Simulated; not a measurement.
# Electrostatic potential of two layers of 1T-CoCl₂

Two layers of 1T-CoCl₂ between vacuum on both sides (r²SCAN-D4, 18 × 18 k-points in the plane). The curve is the electrostatic potential energy of an electron, averaged over planes parallel to the surface; zero is the valence edge.

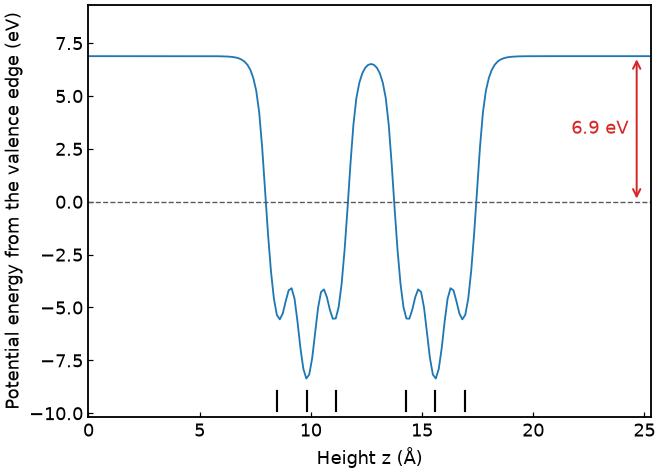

Away from the layers the potential is flat, and its height above the valence edge is the ionisation energy: 6.9 eV on both faces. The ticks at the foot mark the six atomic layers, 8.4 Å from the first to the last. Near the atoms the curve depends on how their cores are smoothed; only its flat parts count here. Whether such a sheet can be made isn't tested here.

Values given without a source come from calculations.

The run (SCF and DOS, r2SCAN-D4, spin-polarised, CoCl2, 6 atoms, k-mesh 18×18×1, cutoff 500 eV) took 2.9 min on 4 threads of Arm Neoverse V2, shared host.
